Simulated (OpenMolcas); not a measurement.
**Excited-state calculation, with input and output: CH5Ge (part 1 of 2)**

CH5Ge, multiplicity 2, computed with CASSCF/ANO-S-VDZP (OpenMolcas 26.06).

The geometry comes from this level: PBE0-D4/def2-TZVP.

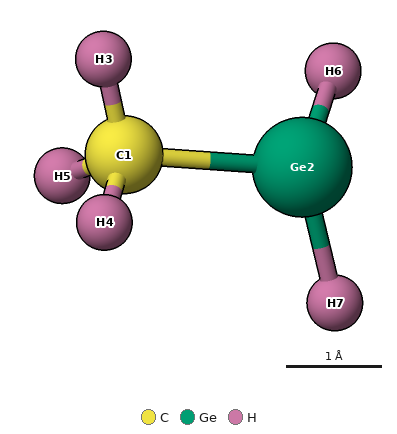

*The structure as given in the input (ball-and-stick view, seen at a tilt; atoms are numbered from 1 in the order of the input). Sticks mark near contacts.*

## Input
```
&gateway
coord
7
angstrom
C       -0.247600      -0.809300      -0.206400
Ge       0.396000       0.824800       0.663000
H       -1.153200      -1.166400       0.283800
H        0.513100      -1.588100      -0.157000
H       -0.473200      -0.603400      -1.255600
H       -0.673100       1.940800       0.621200
H        1.699200       1.333700       0.005300
basis=ANO-S-VDZP
group=NoSym
ricd
&seward
&rasscf
fileorb=$CurrDir/step1.RasOrb
spin=2
nactel=5 0 0
inactive=19
ras2=5
ciroot=3 3 1
orblisting=Nothing
orbappear=Compact
```

Machine: 1 thread of Intel Xeon @ 2.50GHz (Skylake/Cascade Lake), 160 GiB of memory available, shared host.

Run as:
```bash
export MOLCAS_MEM=1860
pymolcas step2.inp > step2.log
```

## Output
```
--- Start Module: gateway ---

                                              &GATEWAY

                       available to each process: 1.9 GB of memory, 1 thread

++    Symmetry information:
      ---------------------

                    Character Table for C1

                             E
                    a        1  x, y, xy, Rz, z, xz, Ry, yz, Rx, I
--

++    Basis set information:
      ----------------------

      Basis set label: C.ANO-S...3S2P1D.

      Electronic valence basis set:
      ------------------
      Associated Effective Charge   6.000000 au
      Associated Actual Charge      6.000000 au
      Nuclear Model: Point charge

      Shell  nPrim  nBasis  Cartesian Spherical Contaminant
         s      10       3        X
         p       6       2        X
         d       3       1                 X

      Basis set label: GE.ANO-S...5S4P2D.

      Electronic valence basis set:
      ------------------
      Associated Effective Charge  32.000000 au
      Associated Actual Charge     32.000000 au
      Nuclear Model: Point charge

      Shell  nPrim  nBasis  Cartesian Spherical Contaminant
         s      17       5        X
         p      15       4        X
         d       9       2                 X

      Basis set label: H.ANO-S...2S1P.

      Electronic valence basis set:
      ------------------
      Associated Effective Charge   1.000000 au
      Associated Actual Charge      1.000000 au
      Nuclear Model: Point charge

      Shell  nPrim  nBasis  Cartesian Spherical Contaminant
         s       7       2        X
         p       3       1        X
--

++    Molecular structure info:
      -------------------------

                    ************************************************
                    **** Cartesian Coordinates / bohr, angstrom ****
                    ************************************************

     Center  Label                x              y              z                     x              y              z
        1      C1              -0.467896      -1.529355      -0.390039             -0.247600      -0.809300      -0.206400
        2      GE2              0.748332       1.558646       1.252888              0.396000       0.824800       0.663000
        3      H3              -2.179232      -2.204177       0.536304             -1.153200      -1.166400       0.283800
        4      H4               0.969618      -3.001074      -0.296687              0.513100      -1.588100      -0.157000
        5      H5              -0.894218      -1.140261      -2.372740             -0.473200      -0.603400      -1.255600
        6      H6              -1.271975       3.667580       1.173898             -0.673100       1.940800       0.621200
        7      H7               3.211023       2.520328       0.010016              1.699200       1.333700       0.005300

                    ***************************************
                    *    InterNuclear Distances / bohr    *
                    ***************************************

               1 C1            2 GE2           3 H3            4 H4            5 H5            6 H6
    1 C1       0.000000
    2 GE2      3.703265        0.000000
    3 H3       2.059652        4.821095        0.000000
    4 H4       2.059398        4.820913        3.353234        0.000000
    5 H5       2.065005        4.809080        3.353463        3.353582        0.000000
    6 H6       5.486400        2.921555        5.975548        7.187372        5.986374        0.000000
    7 H7       5.485838        2.921372        7.186986        5.966895        5.994200        4.771590

               7 H7
    7 H7       0.000000

                    *******************************************
                    *    InterNuclear Distances / angstrom    *
                    *******************************************

               1 C1            2 GE2           3 H3            4 H4            5 H5            6 H6
    1 C1       0.000000
    2 GE2      1.959684        0.000000
    3 H3       1.089921        2.551214        0.000000
    4 H4       1.089786        2.551117        1.774455        0.000000
    5 H5       1.092754        2.544856        1.774576        1.774639        0.000000
    6 H6       2.903278        1.546020        3.162124        3.803393        3.167853        0.000000
    7 H7       2.902981        1.545923        3.803189        3.157545        3.171994        2.525017

               7 H7
    7 H7       0.000000

                    **************************************
                    *    Valence Bond Angles / degree    *
                    **************************************
                          Atom centers                 Phi
                      3 H3       1 C1       4 H4       108.99
                      3 H3       1 C1       5 H5       108.79
                      4 H4       1 C1       5 H5       108.80
                      6 H6       2 GE2      7 H7       109.50
--

            Nuclear Potential Energy            106.65304436 au

--- Stop Module: gateway /rc=_RC_ALL_IS_WELL_ ---
--- Module gateway spent 1 second ---

--- Start Module: seward ---

                                              &SEWARD

                       available to each process: 1.9 GB of memory, 1 thread

               SEWARD will generate:
                  Multipole Moment integrals up to order  2
                  Kinetic Energy integrals
                  Nuclear Attraction integrals (point charge)
                  One-Electron Hamiltonian integrals
                  Velocity integrals
                  Orbital angular momentum around (  0.5446   1.0632   0.9562 )
                  Velocity quadrupole around (  0.5446   1.0632   0.9562 )
                  RI decomposed two-electron repulsion integrals stored Cholesky style
                   - acCD auxiliary basis
                   - CD Threshold:   1.00E-04

                   Integrals are discarded if absolute value <: 1.00E-14
                   Integral cutoff threshold is set to       <: 1.00E-16

            Nuclear Potential Energy            106.65304436 au

      Basis set specifications :
      Symmetry species         a
      Basis functions           66

--- Stop Module: seward /rc=_RC_ALL_IS_WELL_ ---
--- Module seward spent 1 second ---

--- Start Module: rasscf ---

                                              &RASSCF

                       available to each process: 1.9 GB of memory, 1 thread

      Header of the ONEINT file:
      --------------------------

      OrdInt status: non-squared

      Cartesian coordinates in angstrom:
      -----------------------------------------------------
      No.  Label        X            Y            Z
      -----------------------------------------------------
       1   C1        -0.24760000  -0.80930000  -0.20640000
       2   GE2        0.39600000   0.82480000   0.66300000
       3   H3        -1.15320000  -1.16640000   0.28380000
       4   H4         0.51310000  -1.58810000  -0.15700000
       5   H5        -0.47320000  -0.60340000  -1.25560000
       6   H6        -0.67310000   1.94080000   0.62120000
       7   H7         1.69920000   1.33370000   0.00530000
      -----------------------------------------------------
      Nuclear repulsion energy =  106.65304436

++    Wave function specifications:
      -----------------------------

      Number of closed shell electrons          38
      Number of electrons in active shells       5
      Max number of holes in RAS1 space          0
      Max nr of electrons in RAS3 space          0
      Number of inactive orbitals               19
      Number of active orbitals                  5
      Number of secondary orbitals              42
      Spin quantum number                      0.5
      State symmetry                             1
--

++    Orbital specifications:
      -----------------------

      Symmetry species                           1
                                                 a
      Frozen orbitals                            0
      Inactive orbitals                         19
      Active orbitals                            5
      RAS1 orbitals                              0
      RAS2 orbitals                              5
      RAS3 orbitals                              0
      Secondary orbitals                        42
      Deleted orbitals                           0
      Number of basis functions                 66
--

++    CI expansion specifications:
      ----------------------------

      Number of CSFs                            75
      Number of determinants                   100
      Number of root(s) required                 3
      Root chosen for geometry opt.              3
      CI roots used                              1     2     3
      weights                                0.333 0.333 0.333
      highest root included in the CI            3
      max. size of the explicit Hamiltonian     75
--

++    Optimization specifications:
      ----------------------------

      RASSCF algorithm: LK RI/DF
      Maximum number of macro iterations       200
      Maximum number of SX iterations          100
      Threshold for RASSCF energy            1.000E-08
      Threshold for max MO rotation          1.000E-01
      Threshold for max BLB element          1.000E-04
      Level shift parameter                  5.000E-01
      Make Quasi-Newton update
--

      The MO-coefficients are taken from the file:
      step1.RasOrb
      Title: RASSCF canonical orbitals for CASPT2

      Total molecular charge    0.00

      ************************************************************************************************************************
      *                                            Wave function control section                                             *
      ************************************************************************************************************************

                                         RASSCF iterations: Energy and convergence statistics
                                         ----------------------------------------------------

          iter iter root      energy       change     param      element    value   shift minimum  type update hh:mm:ss
 Nr of preliminary CI iterations:   1
      Total energies have been shifted. Add                -2000.00 au
        1   1   51    0  -115.97866963    0.00E+00  -8.53E-02   17  22 1 -3.45E-02*  0.37   0.00    SX    NO    0:00:00
        2   1   17    0  -115.99325507   -1.46E-02*  6.18E-02   17  22 1 -1.92E-02*  0.37   0.00    SX    NO    0:00:00
        3   1   16    0  -115.99742496   -4.17E-03*  8.25E-02   17  22 1 -9.97E-03*  0.36   0.00    SX    NO    0:00:00
        4   1   15    0  -115.99971162   -2.29E-03*  1.28E-01*  17  22 1 -5.31E-03*  0.36   0.00    SX    NO    0:00:00
        5   1   21    0  -116.00227903   -2.57E-03*  1.22E-01*  24  33 1  4.38E-03*  0.36   2.50    LS   YES    0:00:00
        6   1   11    0  -116.00482167   -2.54E-03*  3.04E-01*  24  33 1  4.31E-03*  0.36   2.50    QN   YES    0:00:00
        7   1   11    0  -116.00995579   -5.13E-03* -1.31E-01*  23  50 1  5.81E-03*  0.36   1.42    QN   YES    0:00:00
        8   1   14    0  -116.01110632   -1.15E-03* -8.79E-02   17  22 1  7.40E-03*  0.37   1.64    QN   YES    0:00:00
        9   1   19    0  -116.01178048   -6.74E-04* -1.39E-01*  17  22 1  7.90E-03*  0.37   2.50    QN   YES    0:00:00
       10   1   26    0  -116.01288291   -1.10E-03* -1.13E-01*  17  22 1  7.54E-03*  0.37   1.92    QN   YES    0:00:00
       11   1   13    0  -116.01376573   -8.83E-04*  7.52E-02   21  33 1 -6.82E-03*  0.37   1.89    QN   YES    0:00:00
       12   1   12    0  -116.01442671   -6.61E-04*  5.93E-02   21  33 1 -7.65E-03*  0.37   1.85    QN   YES    0:00:00
       13   1   12    0  -116.01490858   -4.82E-04* -4.84E-02   21  33 1 -5.72E-03*  0.37   1.83    QN   YES    0:00:00
       14   1   12    0  -116.01522597   -3.17E-04* -2.50E-02   23  50 1  2.36E-03*  0.37   1.70    QN   YES    0:00:00
       15   1   11    0  -116.01542517   -1.99E-04*  1.96E-02   23  50 1  2.06E-03*  0.37   1.78    QN   YES    0:00:00
       16   1   11    0  -116.01558631   -1.61E-04*  4.22E-02   21  33 1  2.50E-03*  0.37   1.97    QN   YES    0:00:00
       17   1   11    0  -116.01574998   -1.64E-04*  7.22E-02   21  33 1  2.78E-03*  0.37   2.11    QN   YES    0:00:00
       18   1   11    0  -116.01592203   -1.72E-04*  9.43E-02   21  33 1  1.75E-03*  0.36   2.11    QN   YES    0:00:00
       19   1   11    0  -116.01608485   -1.63E-04*  9.34E-02   21  27 1  1.08E-03*  0.36   1.93    QN   YES    0:00:00
       20   1   10    0  -116.01621911   -1.34E-04*  7.36E-02   21  33 1 -1.51E-03*  0.36   1.78    QN   YES    0:00:00
       21   1   10    0  -116.01632737   -1.08E-04*  4.97E-02   21  33 1 -2.22E-03*  0.36   1.77    QN   YES    0:00:00
       22   1   10    0  -116.01641950   -9.21E-05*  2.89E-02   21  33 1 -1.94E-03*  0.36   1.75    QN   YES    0:00:00
       23   1   10    0  -116.01649019   -7.07E-05*  1.73E-02   21  33 1 -8.60E-04*  0.36   1.67    QN   YES    0:00:00
       24   1    9    0  -116.01653653   -4.63E-05* -1.01E-02   23  50 1  5.77E-04*  0.36   1.66    QN   YES    0:00:00
       25   1    9    0  -116.01656649   -3.00E-05* -9.49E-03   21  33 1  8.88E-04*  0.36   1.70    QN   YES    0:00:00
       26   1    9    0  -116.01658795   -2.15E-05* -1.03E-02   21  33 1  8.47E-04*  0.36   1.81    QN   YES    0:00:00
       27   1    9    0  -116.01660648   -1.85E-05*  1.19E-02   17  21 1 -3.66E-04*  0.36   1.90    QN   YES    0:00:00
       28   1    9    0  -116.01662373   -1.73E-05*  1.21E-02   20  33 1  3.74E-04*  0.36   1.85    QN   YES    0:00:00
       29   1    9    0  -116.01663789   -1.42E-05* -1.02E-02   21  33 1 -6.60E-04*  0.36   1.76    QN   YES    0:00:00
       30   1    8    0  -116.01664790   -1.00E-05* -7.84E-03   21  33 1 -6.15E-04*  0.36   1.70    QN   YES    0:00:00
       31   1    8    0  -116.01665472   -6.82E-06*  6.26E-03   21  33 1 -2.60E-04*  0.36   1.67    QN   YES    0:00:00
       32   1    8    0  -116.01665955   -4.83E-06*  5.39E-03   20  33 1 -1.92E-04*  0.36   1.65    QN   YES    0:00:00
       33   1    8    0  -116.01666305   -3.51E-06*  4.73E-03   21  33 1  3.49E-04*  0.36   1.66    QN   YES    0:00:00
       34   1    7    0  -116.01666556   -2.51E-06* -3.90E-03   21  33 1  3.13E-04*  0.36   1.66    QN   YES    0:00:00
       35   1    7    0  -116.01666730   -1.73E-06*  2.94E-03   21  41 1  1.33E-04*  0.36   1.67    QN   YES    0:00:00
       36   1    7    0  -116.01666845   -1.15E-06*  2.14E-03   23  26 1 -9.01E-05   0.36   1.65    QN   YES    0:00:00
       37   1    7    0  -116.01666917   -7.23E-07* -1.67E-03   21  33 1 -1.60E-04*  0.36   1.62    QN   YES    0:00:00
       38   1    7    0  -116.01666960   -4.26E-07* -1.21E-03   21  33 1 -1.15E-04*  0.36   1.60    QN   YES    0:00:00
       39   1    7    0  -116.01666984   -2.40E-07*  7.72E-04   17  22 1 -5.97E-05   0.36   1.59    QN   YES    0:00:00
       40   1    6    0  -116.01666996   -1.23E-07* -5.58E-04   21  33 1  4.29E-05   0.36   1.53    QN   YES    0:00:00
       41   1    6    0  -116.01667001   -5.14E-08*  2.54E-04   21  33 1  4.77E-05   0.36   1.46    QN   YES    0:00:00
       42   1    5    0  -116.01667003   -1.69E-08* -1.21E-04   21  33 1  2.15E-05   0.36   1.38    QN   YES    0:00:00
       43   1    5    0  -116.01667004   -5.04E-09  -1.19E-04   20  33 1  6.72E-06   0.36   1.43    QN   YES    0:00:00
      Convergence after 43 iterations
```

Time and hardware: the OpenMolcas run behind this (7 atoms in its input) took 11 s of wall time on one thread of Intel Xeon Platinum 8259CL (Skylake/Cascade Lake). The machine was shared, so the time is rough.
